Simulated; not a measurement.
# Twisted Ti3C2O2 MXene bilayer, 38.21° (98 atoms): cheaper and dearer calculations compared, part 3 of 3

Aim: see how far forces and energy of twisted Ti3C2O2 MXene bilayer, 38.21° (98 atoms) move when the settings change, and what each change costs. A setting counts as converged where the r.m.s. difference of forces stays under 1 % of the r.m.s. force.

Kohn-Sham DFT, PBE+D3(BJ), PAW (set soft_2), plane waves.

The cell: 42 Ti, 28 C and 28 O. Beside vacuum, support functions can miss their usual error bounds without a warning. The main run has no spin polarisation.

So far. Step 7 (Functional RPBE+D3(BJ)): Forces differ from the reference by 426 meV/Å r.m.s., 177 % of their size. Step 8 (Cutoff 600 eV): Forces differ from the reference by 0.82 meV/Å r.m.s., 0.34 % of their size, within a tolerance of 1 %; the energy by -3.2 meV/atom. It took 63 s and 14 cycles; the reference's time can't be set against it, since the two runs asked for unlike analyses.

### 9. Another try, on a changed input

A doubtful change is made on purpose, to see how the program answers.

File input.yaml:

```yaml
crystal:
  lattice:
    - [8.0431, 0.0, 0.0]
    - [-4.02155, 6.96553, 0.0]
    - [0.0, 0.0, 30.6]
  atoms:
    [... the 98 atom lines of step 2 ...]
kpoints:
  mp_grid: { grid: [1, 1, 1] }
hamiltonian:
  xc: pbe
  dispersion: d3bj
scf:
  occupations: { method: gaussian, width: 0.025 }
  max_iter: 80
output:
  forces: true
```

Command:

```
dft run input.yaml --threads 8 --pin off --max-ram 15872MiB --backend cpu --events-out ev --progress --plain --runs-dir out
```

Numbers of over 12 decimals in the logs are rounded to 6 here.

The log of the run:

```text
[...]
Crystal: 98 atoms, lattice volume = 1714.348 Å³
Basis set: ecut = 420 eV, 33601 PW (Γ), exchange–correlation on 108×108×432 points (8 copies of the dense FFT grid, shifted against one another)
Bands: 490, of which v1, the nominal top of the filled ones, is band 392 counted from 1 (391 counted from 0)
Symmetry: 1 space group operations
[...]
k-points: 1
[...]
SCF iter   1: F=—  HF=-128024.152436 eV  |F-HF|=—  |Δ(HF+E_count)|=         —  Δρ=9.91e-3  dr2=4.90e0  ethr=1.77e-3  ⟨swp⟩=6.0  Hψ=2007  notcnv=0  defer=22
[...]
SCF iter   3: F=—  HF=-128023.577198 eV  |F-HF|=—  |Δ(HF+E_count)|=   1.92e-1  Δρ=2.13e-3  dr2=1.29e-1  ethr=4.61e-4  ⟨swp⟩=2.0  Hψ=496  notcnv=0  defer=46
automatic band count: iteration 3 solves 454 bands in place of 490: the levels show a gap, and the empty bands left out lie too high to hold charge; the band table lists the bands solved (type scf.n_extra_bands for more)
SCF iter   4: F=—  HF=-128023.578668 eV  |F-HF|=—  |Δ(HF+E_count)|=   1.47e-3  Δρ=8.59e-4  dr2=3.17e-2  ethr=1.65e-5  ⟨swp⟩=2.0  Hψ=645  notcnv=0  defer=46
[...]
SCF iter  14: F=-128023.579538 eV  HF=-128023.579538 eV  |F-HF|=4.32e-9  |Δ(HF+E_count)|=   1.94e-8  Δρ=6.06e-7  dr2=1.28e-8  ethr=1.28e-11  ⟨swp⟩=4.0  Hψ=1294  notcnv=0
SCF 1 converged in 14 iterations: F = -128023.579538 eV  dr2 = 1.28e-8
[...]
SCF converged after 14 iterations
Free energy (F): -128023.579538 eV
[...]
Internal energy: -128023.578252 eV  (E = F + TS)
E sigma→0 (E₀):  -128023.578895 eV
Entropy (-TS):   -0.001286 eV (-0.013 meV/atom)
Fermi energy:    5.758764 eV
[...]
--- Forces (eV/Å), atoms counted from 1 ---
  atom   1  Ti    -0.48737866     0.02772131    -0.15038217
  atom   2  C      0.43074198    -0.13570774    -0.38405398
  atom   3  C      0.27329407    -0.04467501     0.38447313
  atom   4  Ti    -0.42712031     0.00667386     0.04194513
  atom   5  Ti    -0.25984353    -0.35004934     0.29173343
  atom   6  O      0.11719050     0.10354169     0.19610956
  atom   7  O      0.28727680    -0.03617101    -0.39480165
  atom   8  Ti    -0.43118614    -0.08673909     0.17153308
  atom   9  C      0.02925318     0.03371863    -0.07072222
  atom  10  C      0.17459185     0.33474168     0.24537879
  atom  11  Ti    -0.07199395     0.00381513    -0.09757654
  atom  12  Ti    -0.24852109     0.17043116     0.36823728
  atom  13  O      0.07899722     0.14237590     0.46403933
  atom  14  O      0.08669500     0.23391884    -0.38038614
[...]
atom  97  O      0.04171909     0.20648167     0.21088702
  atom  98  O      0.07680121     0.16727764    -0.42549887
  max |Σ_I F_I| component: 1.41e-4 eV/Å
```

Run time: 5.9 s. Hardware: 8 threads of AMD EPYC 9R45 (Zen 5), shared host; peak memory 2.5 GiB.

The run converged on the changed input; its numbers don't describe the system as set up.

The change made on purpose: kpoints.mp_grid.grid = [1, 1, 1].

Against the plane-wave single point:

| Property | Result |
| --- | --- |
| r.m.s. difference of force components | 234.9 meV/Å |
| longest difference of force vectors | 678.9 meV/Å |
| force difference over r.m.s. force | 97.39 % |

### 10. The ladder side by side

Each row is set against the plane-wave reference (Kohn-Sham DFT, PBE+D3(BJ), PAW (set soft_2), plane waves; r.m.s. force component 0.241 eV/Å). Energies are set beside the reference only for runs with its functional, potentials and electron count. Times are for 8 threads of AMD EPYC 9R45 (Zen 5), shared host. The reference's time includes the DOS and grids, which some other runs skip.

```
                                           run  Δ force, r.m.s. (meV/Å)  share of r.m.s. force (%)  Δ energy (meV/atom)  cycles   time  host memory (GiB)
                                     reference                        -                          -                    -      14   44 s                 12
                         support functions low                    0.874                      0.362                -3.93      25  2 min                5.5
     rPW86 exchange with PBE correlation+rVV10                      103                       42.7                    -      15   48 s                 12
isolated slab (cell lengthened by the program)                    0.348                      0.144                0.438      14   90 s                 13
                      functional revPBE+D3(BJ)                     60.0                       24.9                    -      13   37 s                 13
                        functional RPBE+D3(BJ)                      426                        177                    -      14   39 s                 12
                                 cutoff 600 eV                    0.825                      0.342                -3.25      14   63 s                 12
```

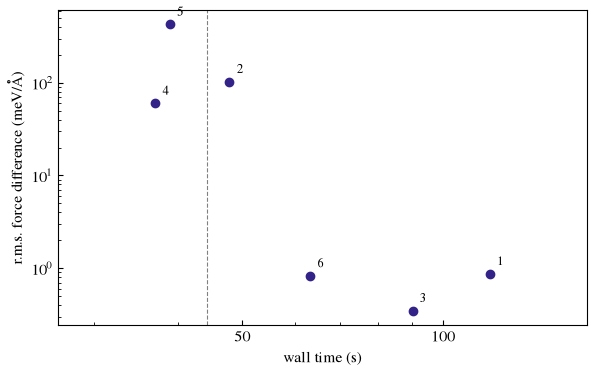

Force difference from the reference against wall time; the dashed line marks the reference's time. Points: 1 support functions low; 2 rPW86 exchange with PBE correlation+rVV10; 3 isolated slab (cell lengthened by the program); 4 functional revPBE+D3(BJ); 5 functional RPBE+D3(BJ); 6 cutoff 600 eV.

### 11. What the reference run shows

The comparisons rest on this run, so its electronic structure is set out here.

Length of the force by element:

```
element  coordination  atoms  mean length of the force (eV/Å)  spread   least   most
      C           all     28                            0.591   0.179   0.109  0.947
      O           all     28                            0.221   0.130  0.0543  0.599
     Ti           all     42                            0.308   0.117   0.113  0.590
```

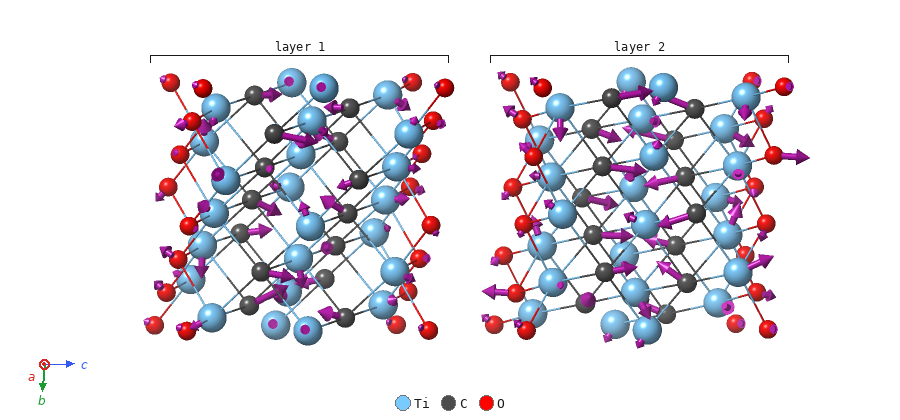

Forces as arrows; the longest in the cell is 0.947 eV/Å. Bonds to atoms that aren't drawn are left out. Some periodic images of atoms are drawn too.

Löwdin charges by element (they lack the spilled electrons, 0.027 e an atom on average):

```
element  coordination  atoms  mean charge (e)  spread   least    most
      C           all     28           -0.847  0.0023  -0.852  -0.844
      O           all     28           -0.605  0.0042  -0.612  -0.598
     Ti           all     42             1.03   0.124   0.854    1.13
```

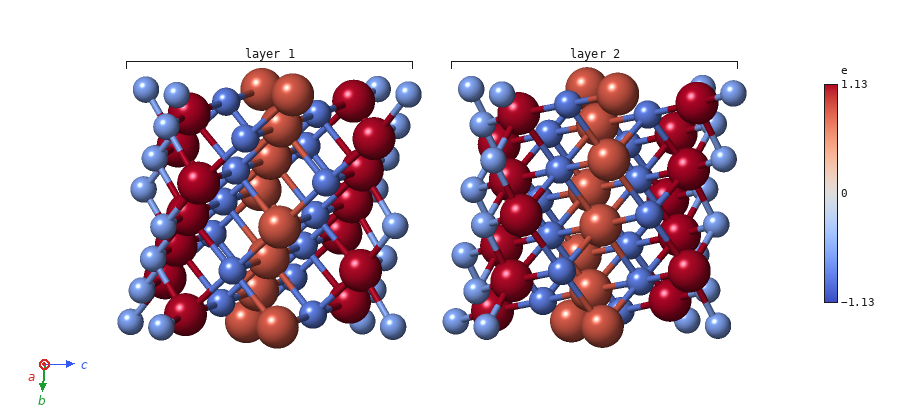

Atoms coloured by Löwdin charge. Bonds to atoms that aren't drawn are left out. Some periodic images of atoms are drawn too.

By region:

```
 region  atoms  mean length of the force (eV/Å)
layer 1     49                            0.323
layer 2     49                            0.405
```

States in the cell by windows of 1 eV, zero at the Fermi level; the larger projections on atomic orbitals stand beside the total:

```
from (eV)  to (eV)  total  layer 1  layer 2  Ti d   O p   C p   C s
      -18      -17    7.9      3.7      4.2   0.7   0.0   0.0   0.0
      -17      -12    0.0      0.0      0.0   0.0   0.0   0.0   0.0
      -12      -11    6.9      3.4      3.4   0.2   0.0   0.1   3.1
      -11      -10   16.5      8.2      8.2   2.1   0.2   0.4   9.9
      -10       -9   32.7     16.2     16.3   6.9   0.3   0.3  22.2
       -9       -7    0.0      0.0      0.0   0.0   0.0   0.0   0.0
       -7       -6    2.4      1.2      1.2   0.6   0.8   0.6   0.0
       -6       -5   49.8     24.7     24.9  12.2  27.1   6.0   0.5
       -5       -4  103.6     51.7     51.4  24.7  59.5  14.0   1.0
       -4       -3   52.9     26.3     26.1  13.9  21.1  14.9   0.5
       -3       -2   65.5     32.6     32.5  23.5  13.0  26.5   0.5
       -2       -1   45.1     22.2     22.5  14.8   7.7  21.1   0.3
       -1        0   15.6      7.7      7.7   5.2   2.9   7.1   0.0
        0        1   22.6     11.2     11.2  16.0   3.0   3.2   0.1
        1        2   50.9     25.4     25.1  43.1   3.7   2.9   0.3
```

Between -26 and -18 eV lie 48 more states.

The stored curve holds about 447 of the 784 electrons; the rest, give or take the few that broadening carries across the Fermi level, lie in deeper levels below its range.

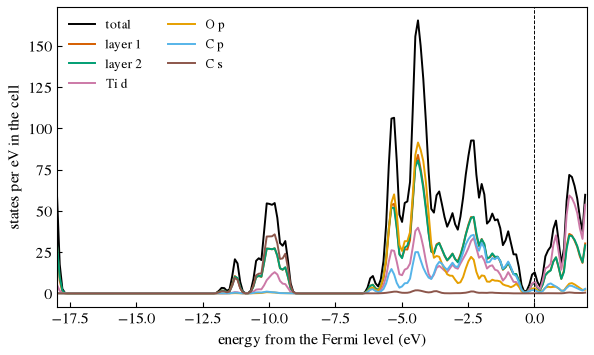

Total and projected density of states, with the broadening of the input.

The levels nearest the highest filled one (over half full), pooled over k-points and spins:

```
level less the highest filled one (eV)  occupation
                               -0.0188        1.88
                               -0.0116        1.75
                               -0.0087        1.67
                                -0.007        1.62
                                -0.003        1.49
                                     0        1.38
                                0.0307       0.213
                                 0.424           0
                                 0.427           0
                                 0.428           0
                                 0.436           0
                                 0.444           0
```

Planar average of the electrostatic potential energy along the normal, with the Fermi level as zero, after a running mean with a triangular window 4 Å wide at its base:

```
height (Å)  potential energy (eV)
       0.0                   6.05
       1.3                   6.05
       2.4                   6.04
       3.7                   6.03
       4.8                   5.66
       6.1                   1.05
       7.4                  -6.93
       8.5                  -9.03
       9.8                  -8.55
      10.9                  -8.60
      12.2                  -8.99
      13.5                  -7.28
      14.6                  -0.86
      15.9                  -0.21
      17.0                  -6.69
      18.3                  -9.03
      19.6                  -8.54
      20.7                  -8.56
      22.0                  -9.01
      23.1                  -7.50
      24.4                   0.21
      25.6                   5.48
      26.8                   6.05
      28.1                   6.06
      29.2                   6.05
      30.5                   6.05
```

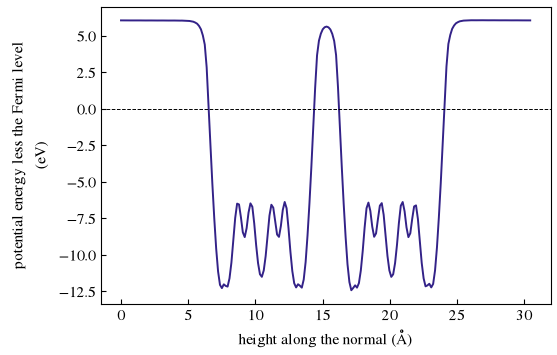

Planar average of the electrostatic potential energy; the dashed line is the Fermi level.

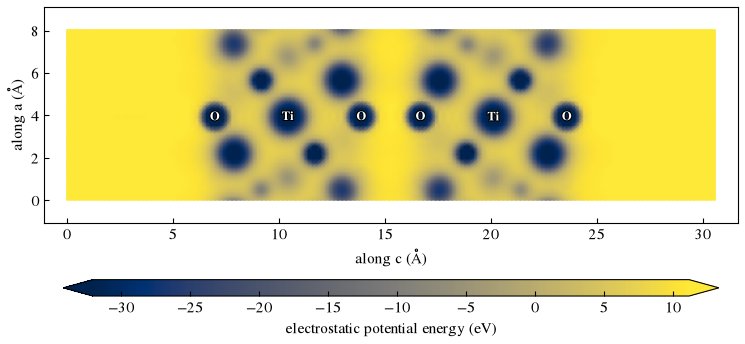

Electrostatic potential energy in the ca plane at fractional y = 0.000, with atoms of Ti and O within 0.2 Å of it. With pseudopotentials it is smooth inside the atoms' cores, unlike the true potential. The map starts off the cell's origin, so that atoms lie inside it.

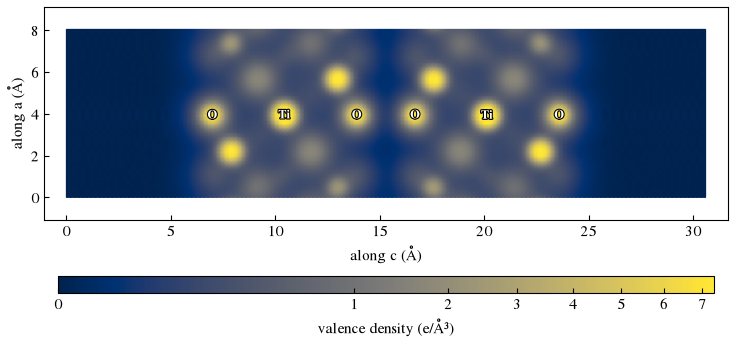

Valence density in the ca plane at fractional y = 0.000, with atoms of Ti and O within 0.2 Å of it. It is the smooth field of the valence electrons, not physical close to the nuclei. The map starts off the cell's origin, so that atoms lie inside it. The colour scale is stretched toward low values.

Mean Löwdin charges: C -0.85, O -0.60, Ti +1.03 e (they miss 0.34 % of the electrons, so they add up to more than the cell's charge). Within 0.4 eV of the Fermi level the largest share is Ti d (56 % of the projected weight). The potential stands 6.06 eV above the Fermi level over the upper face and 6.04 eV under the lower one, a reading of the work function, with no dipole correction.

### 12. Local order

These statistics describe the geometry on which the runs were made.

Normalised to the volume that the atoms fill. Pair distribution functions g(r), in bins of 0.2 Å:

```
r (Å)  total  Ti-Ti   Ti-C  Ti-O    C-C   C-O    O-O
 1.90   1.84   0.00   0.00  7.55   0.00  0.00   0.00
 2.10   3.01   0.00  12.20  0.09   0.00  0.00   0.00
 2.30   0.09   0.00   0.36  0.00   0.00  0.00   0.00
 2.50   0.00   0.00   0.00  0.00   0.00  0.00   0.00
 2.70   0.39   0.00   0.00  0.00   0.00  2.34   0.14
 2.90   0.54   0.00   0.00  0.00   0.00  3.31   0.00
 3.10   3.96  10.55   0.00  0.00  14.33  0.00  10.35
 3.30   0.00   0.00   0.00  0.00   0.00  0.00   0.00
 3.50   0.27   0.00   0.00  0.91   0.00  0.00   0.54
 3.70   1.68   0.00   4.36  2.32   0.00  0.00   0.48
 3.90   0.17   0.00   0.58  0.14   0.00  0.00   0.00
 4.10   0.55   0.00   0.00  0.25   0.00  2.61   0.74
 4.30   0.61   2.10   0.00  0.13   2.37  0.00   0.00
 4.50   0.45   0.00   0.00  1.73   0.00  0.00   0.32
 4.70   1.16   0.13   0.54  4.12   0.00  0.00   0.00
 4.90   1.82   0.12   7.06  0.09   0.00  0.02   0.52
 5.10   0.95   0.11   0.00  0.16   0.00  5.37   0.25
 5.30   1.87   5.45   0.00  0.15   6.39  0.23   3.39
 5.50   0.13   0.34   0.00  0.14   0.00  0.21   0.04
 5.70   0.13   0.13   0.00  0.13   0.00  0.29   0.39
 5.90   0.34   0.08   0.12  0.18   0.00  1.36   0.36
 6.10   0.86   2.05   0.07  0.12   2.41  0.27   2.41
 6.30   0.99   0.22   0.17  3.59   0.00  0.12   0.10
 6.50   1.27   0.10   4.25  0.60   0.00  0.34   0.12
 6.70   0.82   0.13   0.19  0.19   0.35  3.98   0.36
 6.90   1.17   2.53   0.09  1.89   1.57  0.30   0.53
 7.10   0.88   0.14   2.44  0.96   0.06  0.09   0.04
 7.30   0.30   0.26   0.12  0.18   0.16  1.03   0.00
```

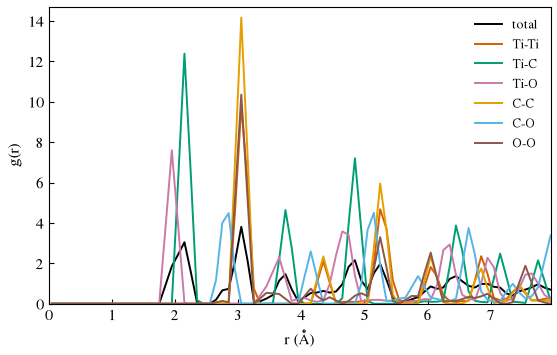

Pair distribution functions, lightly smoothed.

Bonds by pair of elements; cutoffs follow the first minimum of g(r), held within bounds set by covalent radii, and pairs that aren't listed don't count as bonded:

```
pair A-B  cutoff (Å)  bonds  mean length (Å)  spread (Å)  shortest (Å)  B about A  A about B
    Ti-C        2.64    168             2.17       0.014          2.13          4          6
    Ti-O        2.64     84             1.97       0.013          1.94          2          3
```

How many atoms have how many bonded neighbours:

```
element  mean   3   6
      C     6   0  28
      O     3  28   0
     Ti     6   0  42
```

Bond angles (no mean is given where the spread exceeds 20°):

```
  angle  count  mean (°)  spread (°)
Ti-C-Ti    420         -           -
 C-Ti-C    294         -           -
 C-Ti-O    252         -           -
 O-Ti-O     84       101         0.6
Ti-O-Ti     84       101         0.6
```

With the cutoffs above, all C atoms have 6, all O atoms have 3 and all Ti atoms have 6 bonded neighbours.

The surroundings of C79, which bears the longest force, nearest first, numbered as they follow in the input and with coordinates relative to it.

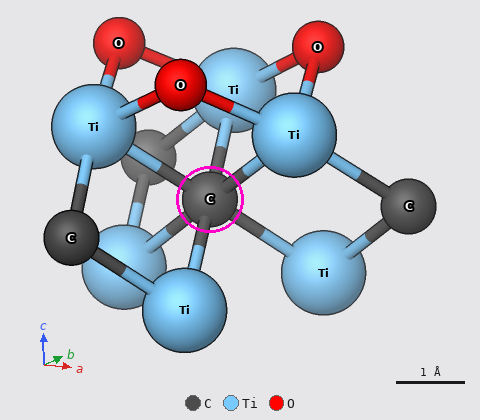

The atoms of the table, within 3.0 Å (arrows a, b, c point along x, y, z); some may hide others; the central atom is ringed.

```
atom      x      y      z  distance (Å)  bonds  Löwdin charge (e)     Fx     Fy  Fz (eV/Å)
 C79   0.00   0.00   0.00          0.00      6              -0.85  -0.02  -0.22      -0.92
Ti81  -0.57   1.64   1.26          2.14      6               1.12   0.01   0.07       0.33
Ti67   1.73  -0.36   1.24          2.16      6               1.12  -0.07   0.26       0.44
Ti78   1.14   1.32  -1.28          2.16      6               0.86   0.17  -0.18      -0.08
Ti85   0.56  -1.67  -1.28          2.18      6               0.86   0.05   0.17      -0.10
Ti50  -1.73   0.32  -1.29          2.18      6               0.86   0.14  -0.16       0.03
Ti88  -1.16  -1.36   1.28          2.19      6               1.12   0.23   0.29      -0.05
 O55  -1.73   0.31   2.14          2.77      3              -0.60   0.12   0.04       0.59
 O83   1.14   1.31   2.18          2.78      3              -0.61   0.17   0.11      -0.03
 O90   0.59  -1.68   2.16          2.80      3              -0.60  -0.13   0.00       0.10
 C93  -2.29   1.96  -0.02          3.02      6              -0.85  -0.13   0.22      -0.65
 C58   2.87   0.98  -0.01          3.03      6              -0.85   0.02   0.15      -0.71
 C86  -0.57  -2.98  -0.02          3.03      6              -0.85  -0.05  -0.36      -0.50
```

The column of bonds counts only the pairs Ti-C within 2.64 Å, Ti-O within 2.64 Å; other neighbours, such as metal atoms beside each other in a compound, aren't counted, and periodic images can show an atom twice.

### 13. What came out

```json
{
 "free energy per atom": "-1306.3957 eV/atom",
 "r.m.s. force component": "0.2412 eV/Å",
 "potential in mid-vacuum, over the Fermi level": "6.048 eV",
 "wall time of the 8 DFT runs": "7.4 min"
}
```

What this shows: Tightening the reference moves its forces by 0.34 % with a cutoff of 600 eV and 0.14 % with cutting off the images along the normal, within the tolerance. No finished run tests a denser k-mesh on its own, so convergence there is open, and in a cell without a clear gap sampling can be the largest error. Of the other numerical variants, support functions low (0.36 %) stays within 1 % of the reference. Among the changes of functional, dispersion, potentials or spin set against this reference, functional RPBE+D3(BJ) moves the forces most, by 426 meV/Å r.m.s. (177 %). At 98 atoms the run with support functions low takes roughly 2.7 times the time of plane waves (whose run also made extra analyses, so the like-for-like ratio is larger), in 25 SCF cycles against 14. Differences between support functions and plane waves include what basis error the plane-wave run still has.

In the run with isolated slab (cell lengthened by the program): the potential stands 6.07 eV above the Fermi level over the upper face and 6.03 eV under the lower one, a reading of the work function. In the reference run: 7 levels are partly filled, by over 2 % (on the run's k-points): no clear gap opens at this level. Levels of broken or missing bonds inside a gap of the host would look the same. The potential stands 6.06 eV above the Fermi level over the upper face and 6.04 eV under the lower one, a reading of the work function, with no dipole correction. With the cutoffs above, all C atoms have 6, all O atoms have 3 and all Ti atoms have 6 bonded neighbours.

**Limits.** The geometry was built by rule, was displaced at random and isn't relaxed at this level: its force components are 0.24 eV/Å r.m.s.

[Logs are printed without paths, hosts, clocks, repeated set-up lines and the standing remarks that a program may print on its own settings, such as how far it seeks lower states.]

[Hosts, paths, dates, database ids (printed as entryN), source tags and the programs' standing remarks are cut or masked in the printed files.]
